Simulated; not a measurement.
# (CH2)8 chain with amine ends, between Au (111) faces with adatoms

Wanted: the relaxed junction, T(E), conductance and thermopower.

Calculated with an electronic-structure code; DFT PBE, plane waves, PAW; relaxation of a junction, electrodes held but for their tips, in the first sound run; inputs show where later runs differ.

### Step 1. The structure

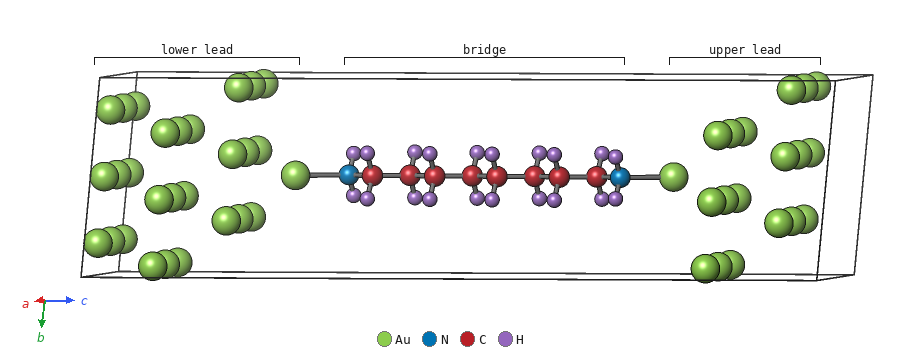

Start, viewed from the side, with the c axis across the page; gold green, nitrogen blue, carbon red, hydrogen purple.

The cell holds 77 atoms: 47 Au, 2 N, 8 C and 20 H. Its edges and angles: a = 8.825 Å, b = 8.825 Å, c = 28.961 Å, α = 90.0°, β = 90.0°, γ = 60.0°. Electrodes: Au (111) 3x3 face with an adatom; the apex atoms were set 14.886 Å apart; the free molecule is NCCCCCCCCN. Regions: lower lead, 28 atoms (28 Au); bridge, 30 atoms (2 N, 8 C and 20 H); upper lead, 19 atoms (19 Au). The structure is stacked along c, and the current runs across the ab planes.

### Step 2. Relaxing the junction

The bridge and the electrodes' tips relax, while 45 atoms stay at the lead's spacing, so that the ends still repeat as a lead. A lower cutoff serves here, since only the geometry is wanted.

input.yaml

```yaml
crystal:
  lattice:
    - [8.8246926292, 0.0, 0.0]
    - [4.4123463146, 7.6424079975, 0.0]
    - [0.0, 0.0, 28.9607197486]
  atoms:
    - { symbol: Au, position: [0.833333333, 0.833333333, 0.0] }
    - { symbol: Au, position: [0.833333333, 0.166666667, 0.0] }
    - { symbol: Au, position: [0.833333333, 0.5, 0.0] }
    - { symbol: Au, position: [0.166666667, 0.833333333, 0.0] }
    - { symbol: Au, position: [0.166666667, 0.166666667, 0.0] }
    - { symbol: Au, position: [0.166666667, 0.5, 0.0] }
    - { symbol: Au, position: [0.5, 0.833333333, 0.0] }
    - { symbol: Au, position: [0.5, 0.166666667, 0.0] }
    - { symbol: Au, position: [0.5, 0.5, 0.0] }
    - { symbol: Au, position: [0.944444444, 0.944444444, 0.082932232] }
    - { symbol: Au, position: [0.944444444, 0.277777778, 0.082932232] }
    - { symbol: Au, position: [0.944444444, 0.611111111, 0.082932232] }
    - { symbol: Au, position: [0.277777778, 0.944444444, 0.082932232] }
    - { symbol: Au, position: [0.277777778, 0.277777778, 0.082932232] }
    - { symbol: Au, position: [0.277777778, 0.611111111, 0.082932232] }
    - { symbol: Au, position: [0.611111111, 0.944444444, 0.082932232] }
    - { symbol: Au, position: [0.611111111, 0.277777778, 0.082932232] }
    - { symbol: Au, position: [0.611111111, 0.611111111, 0.082932232] }
    - { symbol: Au, position: [0.055555556, 0.055555556, 0.165864463] }
    - { symbol: Au, position: [0.055555556, 0.388888889, 0.165864463] }
    - { symbol: Au, position: [0.055555556, 0.722222222, 0.165864463] }
    - { symbol: Au, position: [0.388888889, 0.055555556, 0.165864463] }
    - { symbol: Au, position: [0.388888889, 0.388888889, 0.165864463] }
    - { symbol: Au, position: [0.388888889, 0.722222222, 0.165864463] }
    - { symbol: Au, position: [0.722222222, 0.055555556, 0.165864463] }
    - { symbol: Au, position: [0.722222222, 0.388888889, 0.165864463] }
    - { symbol: Au, position: [0.722222222, 0.722222222, 0.165864463] }
    - { symbol: Au, position: [0.5, 0.5, 0.242991439] }
    - { symbol: "N", position: [0.374518131, 0.500000223, 0.309226822] }
    - { symbol: C, position: [0.484659944, 0.499999702, 0.346784711] }
    - { symbol: C, position: [0.40565708, 0.500000329, 0.393749412] }
    - { symbol: C, position: [0.52096349, 0.499999972, 0.433209415] }
    - { symbol: C, position: [0.442348986, 0.499999637, 0.480282181] }
    - { symbol: C, position: [0.557652468, 0.500000391, 0.519717849] }
    - { symbol: C, position: [0.47903763, 0.500000426, 0.566790592] }
    - { symbol: C, position: [0.594343715, 0.500000333, 0.606250648] }
    - { symbol: C, position: [0.515340677, 0.500000571, 0.653215295] }
    - { symbol: "N", position: [0.625482205, 0.50000008, 0.690773264] }
    - { symbol: H, position: [0.252344231, 0.606443855, 0.312182623] }
    - { symbol: H, position: [0.358787061, 0.39355707, 0.312182578] }
    - { symbol: H, position: [0.49963727, 0.61546021, 0.343416663] }
    - { symbol: H, position: [0.615097153, 0.384538287, 0.343416726] }
    - { symbol: H, position: [0.274690583, 0.615501801, 0.396732584] }
    - { symbol: H, position: [0.390190686, 0.384499692, 0.396732669] }
    - { symbol: H, position: [0.536409649, 0.61548371, 0.430328962] }
    - { symbol: H, position: [0.651893348, 0.38451623, 0.430328866] }
    - { symbol: H, position: [0.426899173, 0.384520989, 0.483164788] }
    - { symbol: H, position: [0.311419911, 0.61547739, 0.483164758] }
    - { symbol: H, position: [0.573102493, 0.615478884, 0.51683521] }
    - { symbol: H, position: [0.688581461, 0.384522522, 0.516835312] }
    - { symbol: H, position: [0.463591381, 0.384516765, 0.569671061] }
    - { symbol: H, position: [0.348107769, 0.615484196, 0.569671057] }
    - { symbol: H, position: [0.725310405, 0.384499106, 0.603267491] }
    - { symbol: H, position: [0.609809658, 0.61550127, 0.603267448] }
    - { symbol: H, position: [0.384903306, 0.615461817, 0.656583263] }
    - { symbol: H, position: [0.500363624, 0.384539859, 0.656583253] }
    - { symbol: H, position: [0.641213116, 0.60644334, 0.687817582] }
    - { symbol: H, position: [0.74765617, 0.393556495, 0.687817513] }
    - { symbol: Au, position: [0.5, 0.5, 0.757008561] }
    - { symbol: Au, position: [0.277777778, 0.277777778, 0.834135537] }
    - { symbol: Au, position: [0.277777778, 0.611111111, 0.834135537] }
    - { symbol: Au, position: [0.277777778, 0.944444444, 0.834135537] }
    - { symbol: Au, position: [0.611111111, 0.277777778, 0.834135537] }
    - { symbol: Au, position: [0.611111111, 0.611111111, 0.834135537] }
    - { symbol: Au, position: [0.611111111, 0.944444444, 0.834135537] }
    - { symbol: Au, position: [0.944444444, 0.277777778, 0.834135537] }
    - { symbol: Au, position: [0.944444444, 0.611111111, 0.834135537] }
    - { symbol: Au, position: [0.944444444, 0.944444444, 0.834135537] }
    - { symbol: Au, position: [0.388888889, 0.388888889, 0.917067768] }
    - { symbol: Au, position: [0.388888889, 0.722222222, 0.917067768] }
    - { symbol: Au, position: [0.388888889, 0.055555556, 0.917067768] }
    - { symbol: Au, position: [0.722222222, 0.388888889, 0.917067768] }
    - { symbol: Au, position: [0.722222222, 0.722222222, 0.917067768] }
    - { symbol: Au, position: [0.722222222, 0.055555556, 0.917067768] }
    - { symbol: Au, position: [0.055555556, 0.388888889, 0.917067768] }
    - { symbol: Au, position: [0.055555556, 0.722222222, 0.917067768] }
    - { symbol: Au, position: [0.055555556, 0.055555556, 0.917067768] }
kpoints:
  mp_grid: { grid: [2, 2, 1] }
scf:
  occupations: { method: fermi_dirac, width: 0.1 }
hamiltonian:
  xc: pbe
relax:
  constraints:
    - { sites: [0, 1, 2, 3, 4, 5, 6, 7, 8, 9, 10, 11, 12, 13, 14, 15, 16, 17, 18, 19, 20, 21, 22, 23, 24, 25, 26, 59, 60, 61, 62, 63, 64, 65, 66, 67, 68, 69, 70, 71, 72, 73, 74, 75, 76] }
  f_tol: 0.06
  max_steps: 35
basis:
  ecutwfc: "350 eV"
```

Command:

```bash
> dft run input.yaml --threads 16 --pin off --max-ram 32768MiB --backend cpu --events-out ev --progress --plain --runs-dir out
```

Numbers of over 12 decimals in the logs are rounded to 6 here.

What it wrote:

```text
Warning: the atoms were moved onto the symmetric positions of the space group found under crystal.symmetry.tolerance 1.0e-5 (fractional; no operation is sought that the atoms, as they stand in a round, miss by more than twice it, and no atom is moved by as much as it), and the run uses the moved positions. Before a round's move an operation carried an atom to 1.11e-5 Å from where it should land, the largest such dist [...]
Warning: basis.ecutwfc = 350 eV is below the records' recommended 420 eV, and the density's cutoff is lower with it unless basis.ecutrho_ratio is high enough to keep the records' density cutoff: compare with a run at a higher cutoff
Engine: dft, aarch64-unknown-linux-gnu
Pseudopotentials: kind: paw
Pseudopotential: Au, paw, valence charge 19, recommended cutoff 420 eV (normal), Au.paw
Pseudopotential: N, paw, valence charge 5, recommended cutoff 420 eV (normal), N.paw
Pseudopotential: C, paw, valence charge 4, recommended cutoff 420 eV (normal), C.paw
Pseudopotential: H, paw, valence charge 1, recommended cutoff 420 eV (normal), H.paw
Functional definition: PBE
  parameter kappa = 0.804
  parameter beta = 0.066725
  exchange = pbe_x(kappa = kappa, mu = beta*pi^2/3)
  correlation = pbe_c(beta = beta)
Crystal: 77 atoms, lattice volume = 1953.166 Å³
Basis set: ecut = 350 eV, 29135 PW (Γ), exchange–correlation on 108×108×360 points (8 copies of the dense FFT grid, shifted against one another)
Bands: 573, of which v1, the nominal top of the filled ones, is band 478 counted from 1 (477 counted from 0)
Symmetry: 2 space group operations
Space group: P-1 (ITA 2), of the structure as read, at distance tolerance 1.3e-4 Å
k-points: 4
Non-local potential: Au, projectors of the file, l = 0: 3, l = 1: 2, l = 2: 2, l = 3: 1
Non-local potential: N, projectors of the file, l = 0: 2, l = 1: 2, l = 2: 1
Non-local potential: C, projectors of the file, l = 0: 2, l = 1: 2, l = 2: 1
Non-local potential: H, projectors of the file, l = 0: 2, l = 1: 1
PAW form: soft (Blöchl's): semilocal exchange-correlation on the pseudo side does not see the compensation charge
PAW one-centre angular grid: Au, 590 points (default); XC on 64 Gauss nodes
PAW one-centre angular grid: N, 110 points (default); XC on 64 Gauss nodes
PAW one-centre angular grid: C, 110 points (default); XC on 64 Gauss nodes
PAW one-centre angular grid: H, 110 points (default); XC on 64 Gauss nodes
Initial density: superposition of atomic densities (neutral atoms: chi_scale 0, normalization atom), corrected by the library's trained network
Initial wavefunctions: pseudopotential atomic-orbital guess
Functional: x = pbe(κ = 0.804, μ = 0.219515), c = pbe(β = 0.066725)
SCF iter   1: F=—  HF=-621107.962557 eV  |F-HF|=—  |Δ(HF+E_count)|=         —  Δρ=3.24e-3  dr2=1.13e0  ethr=1.77e-3  ⟨swp⟩=5.5  Hψ=8252  notcnv=0  defer=216
preconditioner: auto → LDOS  [metal: Δε(μ)=0.021 eV  Ē_g=8.803 eV  σ=0.100 eV  W_gap=0.05  n_scr=472 (ndim 8)  ℏωp=20.2 eV  f_vac=0.449  D(μ)=33.84/eV (n_scr^D=202)  β→1.0]
SCF iter   2: F=—  HF=-621107.769707 eV  |F-HF|=—  |Δ(HF+E_count)|=   1.93e-1  Δρ=2.74e-3  dr2=2.30e-1  ethr=1.19e-4  ⟨swp⟩=2.0  Hψ=3907  notcnv=0  defer=267
SCF iter   3: F=—  HF=-621107.734520 eV  |F-HF|=—  |Δ(HF+E_count)|=   3.52e-2  Δρ=1.42e-3  dr2=1.10e-1  ethr=2.40e-5  ⟨swp⟩=3.0  Hψ=3984  notcnv=0  defer=246
SCF iter   4: F=—  HF=-621107.718882 eV  |F-HF|=—  |Δ(HF+E_count)|=   1.56e-2  Δρ=5.00e-4  dr2=2.45e-2  ethr=1.15e-5  ⟨swp⟩=2.0  Hψ=3186  notcnv=0  defer=246
SCF iter   5: F=—  HF=-621107.718839 eV  |F-HF|=—  |Δ(HF+E_count)|=   4.26e-5  Δρ=2.32e-4  dr2=3.48e-3  ethr=2.57e-6  ⟨swp⟩=2.0  Hψ=3182  notcnv=0  defer=246
SCF iter   6: F=—  HF=-621107.718289 eV  |F-HF|=—  |Δ(HF+E_count)|=   5.51e-4  Δρ=6.52e-5  dr2=3.53e-4  ethr=3.65e-7  ⟨swp⟩=3.0  Hψ=3637  notcnv=0  defer=247
SCF iter   7: F=-621107.718230 eV  HF=-621107.718255 eV  |F-HF|=2.52e-5  |Δ(HF+E_count)|=   3.36e-5  Δρ=2.32e-5  dr2=3.41e-5  ethr=9.42e-9  ⟨swp⟩=3.0  Hψ=7411  notcnv=0
SCF 1 converged in 7 iterations: F = -621107.718230 eV  dr2 = 3.41e-5
  greatest PAW one-centre occupation: 1.001 electrons in one spin orbital (limit 2), on the Au atom at site 60 (counted from 0), in its partial waves of l = 0
relax step   1: F+E_penalty+E_count = -621107.71822999 eV  Δ(F+E_penalty+E_count) = +0.000e0 eV  max|allowed force component| = 9.378e-1 eV/Å  Δτ_max = 0.0000 Å  (7 SCF iters, dr2 threshold 9.00e-5 eV, accepted)
[...]
relax step   2: F+E_penalty+E_count = -621107.85407101 eV  Δ(F+E_penalty+E_count) = -1.358e-1 eV  max|allowed force component| = 9.504e-1 eV/Å  Δτ_max = 0.1927 Å  (6 SCF iters, dr2 threshold 5.50e-5 eV, accepted)
[...]
relax step   3: F+E_penalty+E_count = -621107.94505555 eV  Δ(F+E_penalty+E_count) = -9.098e-2 eV  max|allowed force component| = 1.539e-1 eV/Å  Δτ_max = 0.0755 Å  (5 SCF iters, dr2 threshold 5.65e-5 eV, accepted)
[...]
relax step   4: F+E_penalty+E_count = -621107.95516488 eV  Δ(F+E_penalty+E_count) = -1.011e-2 eV  max|allowed force component| = 1.314e-1 eV/Å  Δτ_max = 0.1252 Å  (8 SCF iters, accepted)
[...]
E_closure    = 0.000000  (closes the sum)
  Σ components = -621107.963827   (vs F -621107.963827, Δ=0.00e0)
--- Forces (eV/Å), atoms counted from 1 ---
  atom   1  Au    -0.00282653     0.00249930    -0.03642338
  atom   2  Au     0.00471565    -0.00686585    -0.01078709
  atom   3  Au     0.01352962    -0.00448286    -0.01139161
  atom   4  Au    -0.00471565     0.00686585     0.01078709
  atom   5  Au     0.00282653    -0.00249930     0.03642338
  atom   6  Au    -0.01352962     0.00448286     0.01139161
  atom   7  Au     0.00344510     0.01316110    -0.00084254
  atom   8  Au    -0.00344510    -0.01316110     0.00084254
  atom   9  Au     0.00000000     0.00000000     0.00000000
  atom  10  Au    -0.01528985     0.01264843    -0.24137325
  atom  11  Au    -0.10325044     0.05896980    -0.13470764
  atom  12  Au    -0.02455516     0.00861585    -0.23721342
  atom  13  Au    -0.00990292    -0.09161460    -0.18060163
  atom  14  Au     0.07192471     0.05400298    -0.18670601
  atom  15  Au     0.01664440    -0.00733073    -0.30131717
  atom  16  Au     0.02561195    -0.02229140    -0.23049892
  atom  17  Au     0.00842378     0.00054849    -0.34296159
  atom  18  Au     0.00583604    -0.00094655    -0.36135125
  atom  19  Au     0.01503783    -0.03153353     0.13500038
  atom  20  Au     0.04041505    -0.00215084     0.14284245
  atom  21  Au    -0.08956959     0.05207522     0.18035613
  atom  22  Au    -0.00913355     0.01049389     0.16767226
  atom  23  Au    -0.44417475    -0.24754748    -0.03420796
  atom  24  Au     0.03191369     0.37237313     0.12431443
[...]
atom  70  Au    -0.00842378    -0.00054849     0.34296159
  atom  71  Au    -0.02561195     0.02229140     0.23049892
  atom  72  Au    -0.01664440     0.00733073     0.30131717
  atom  73  Au    -0.07192471    -0.05400298     0.18670601
  atom  74  Au     0.00990292     0.09161460     0.18060163
  atom  75  Au     0.02455516    -0.00861585     0.23721342
  atom  76  Au     0.10325044    -0.05896980     0.13470764
  atom  77  Au     0.01528985    -0.01264843     0.24137325
  max |Σ_I F_I| component: 2.78e-17 eV/Å
--- Relaxed structure (5 steps of the walk, 5 accepted, 0 SCFs on fresh bases) ---
  F+E_penalty+E_count = -621107.96382684 eV   max|allowed force component| = 4.278e-2 eV/Å
  atoms:
    - { symbol: Au, position: [0.833333333, 0.833333, -2.883696206530929e-17] }
    - { symbol: Au, position: [0.833333333, 0.166667, -2.883696206530929e-17] }
    - { symbol: Au, position: [0.833333, 0.500000, -2.883696206530929e-17] }
    - { symbol: Au, position: [0.166666667, 0.833333, -2.883696206530929e-17] }
    - { symbol: Au, position: [0.166667, 0.166667, -2.883696206530929e-17] }
    - { symbol: Au, position: [0.166667, 0.500000, -2.883696206530929e-17] }
    - { symbol: Au, position: [0.5, 0.833333, -2.883696206530929e-17] }
    - { symbol: Au, position: [0.500000, 0.166667, -2.883696206530929e-17] }
    - { symbol: Au, position: [0.5, 0.500000, -2.883696206530929e-17] }
    - { symbol: Au, position: [0.944444444, 0.944444, 0.082932] }
    - { symbol: Au, position: [0.944444, 0.277777778, 0.082932] }
    - { symbol: Au, position: [0.944444, 0.611111111, 0.082932] }
    - { symbol: Au, position: [0.277778, 0.944444, 0.082932] }
    - { symbol: Au, position: [0.277778, 0.277777778, 0.082932] }
    - { symbol: Au, position: [0.277778, 0.611111111, 0.082932] }
    - { symbol: Au, position: [0.611111, 0.944444, 0.082932] }
    - { symbol: Au, position: [0.611111111, 0.277777778, 0.082932] }
    - { symbol: Au, position: [0.611111, 0.611111111, 0.082932] }
    - { symbol: Au, position: [0.055556, 0.055556, 0.165864] }
    - { symbol: Au, position: [0.055556, 0.388889, 0.165864] }
    - { symbol: Au, position: [0.055556, 0.722222222, 0.165864] }
    - { symbol: Au, position: [0.388889, 0.055556, 0.165864] }
    - { symbol: Au, position: [0.388889, 0.388889, 0.165864] }
    - { symbol: Au, position: [0.388888889, 0.722222222, 0.165864] }
[...]
- { symbol: N, position: [0.378451, 0.511281, 0.306071] }
    - { symbol: C, position: [0.480110, 0.507378, 0.346881] }
    - { symbol: C, position: [0.399227, 0.506919, 0.393207] }
    - { symbol: C, position: [0.514431, 0.503068, 0.432945] }
    - { symbol: C, position: [0.441876, 0.500863, 0.480440] }
    - { symbol: C, position: [0.558124, 0.499137, 0.519560] }
    - { symbol: C, position: [0.485569, 0.496932, 0.567055] }
    - { symbol: C, position: [0.600773, 0.493081, 0.606793] }
    - { symbol: C, position: [0.519890, 0.492622, 0.653119] }
    - { symbol: N, position: [0.621549, 0.488719, 0.693929] }
    - { symbol: H, position: [0.259484, 0.623845, 0.304786] }
    - { symbol: H, position: [0.354381, 0.409255, 0.306168] }
    - { symbol: H, position: [0.499553, 0.620974, 0.344352] }
    - { symbol: H, position: [0.610702, 0.390446, 0.343763] }
    - { symbol: H, position: [0.267719, 0.623740, 0.396108] }
    - { symbol: H, position: [0.380814, 0.392190, 0.395312] }
    - { symbol: H, position: [0.532699, 0.617776, 0.430254] }
    - { symbol: H, position: [0.646234, 0.387203, 0.429268] }
    - { symbol: H, position: [0.425081, 0.385310, 0.483421] }
    - { symbol: H, position: [0.309720, 0.616093, 0.484175] }
    - { symbol: H, position: [0.574919, 0.614690, 0.516579] }
    - { symbol: H, position: [0.690280, 0.383907, 0.515825] }
    - { symbol: H, position: [0.467301, 0.382224, 0.569746] }
    - { symbol: H, position: [0.353766, 0.612797, 0.570732] }
    - { symbol: H, position: [0.732281, 0.376260, 0.603892] }
    - { symbol: H, position: [0.619186, 0.607810, 0.604688] }
    - { symbol: H, position: [0.389298, 0.609554, 0.656237] }
    - { symbol: H, position: [0.500447, 0.379026, 0.655648] }
    - { symbol: H, position: [0.645619, 0.590745, 0.693832] }
    - { symbol: H, position: [0.740516, 0.376155, 0.695214] }
[...]
- { symbol: Au, position: [0.388888889, 0.722222222, 0.917067768] }
    - { symbol: Au, position: [0.388889, 0.055556, 0.917067768] }
    - { symbol: Au, position: [0.722222, 0.388889, 0.917067768] }
    - { symbol: Au, position: [0.722222, 0.722222222, 0.917067768] }
    - { symbol: Au, position: [0.722222, 0.055556, 0.917067768] }
    - { symbol: Au, position: [0.055556, 0.388889, 0.917067768] }
    - { symbol: Au, position: [0.055556, 0.722222222, 0.917067768] }
    - { symbol: Au, position: [0.055556, 0.055556, 0.917067768] }
[key lines of the parts left out:]
SCF converged after 7 iterations
Free energy (F): -621107.963827 eV
Fermi energy:    7.200019 eV
```

Elapsed: 2.3 min, on 16 threads of Arm Neoverse V2, shared host; peak memory 12 GiB; 29 min of CPU time.

This run has no spin polarisation although its electron count is odd.

The steps of the relaxation:

```tsv
step	energy less that of the first step (eV)	largest force component (eV/Å)
1	0.0000	0.9378
2	-0.1358	0.9504
3	-0.2268	0.1539
4	-0.2369	0.1314
5	-0.2456	0.0428
```

Forces are held to the 2 operations that the run works with; a distortion that breaks them can't arise in this run.

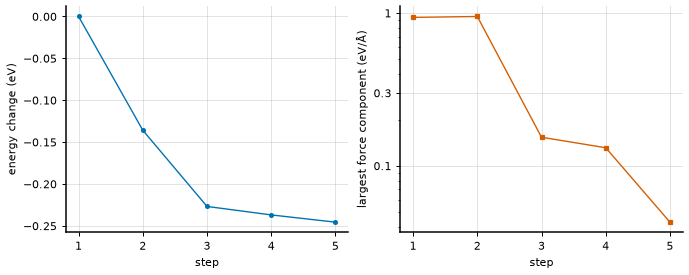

Energy and largest force along the relaxation.

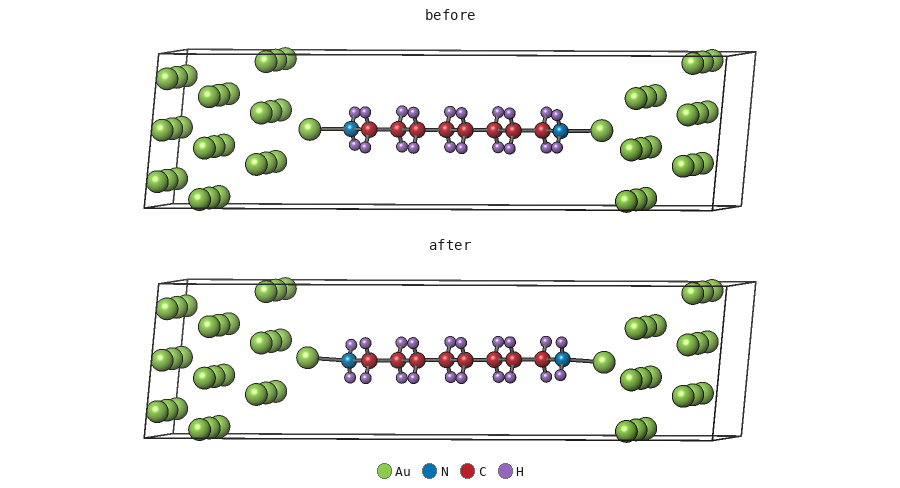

Before and after, at one scale.

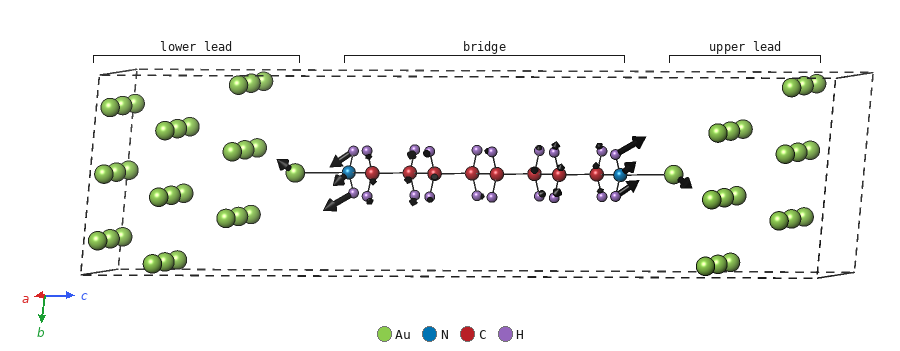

Displacements in the relaxation, exaggerated; the longest in the cell stands for 0.29 Å.

The atoms that moved most (Å):

```tsv
atom	dx	dy	dz	length
H58	-0.140	-0.133	0.214	0.288
H39	0.140	0.133	-0.214	0.288
H40	0.030	0.120	-0.174	0.214
H57	-0.030	-0.120	0.174	0.214
Au59	-0.084	0.085	0.100	0.156
Au28	0.084	-0.085	-0.100	0.156
N38	-0.084	-0.086	0.091	0.151
N29	0.084	0.086	-0.091	0.151
```

Numbers from this step:

- energy at zero smearing: -621107.4632 eV

The largest force component on a free atom ends at 0.043 eV/Å, under the limit of 0.06. The apex atoms end 15.09 Å apart, and their nearest bridge atoms lie at 2.23 Å (Au–N) and 2.23 Å (Au–N).

(Part 1 of 3 ends here.)

[Logs are printed without paths, hosts, clocks, repeated set-up lines and the standing remarks that a program may print on its own settings, such as how far it seeks lower states.]

[Hosts, paths, dates, database ids (printed as entryN), source tags and the programs' standing remarks are cut or masked in the printed files.]
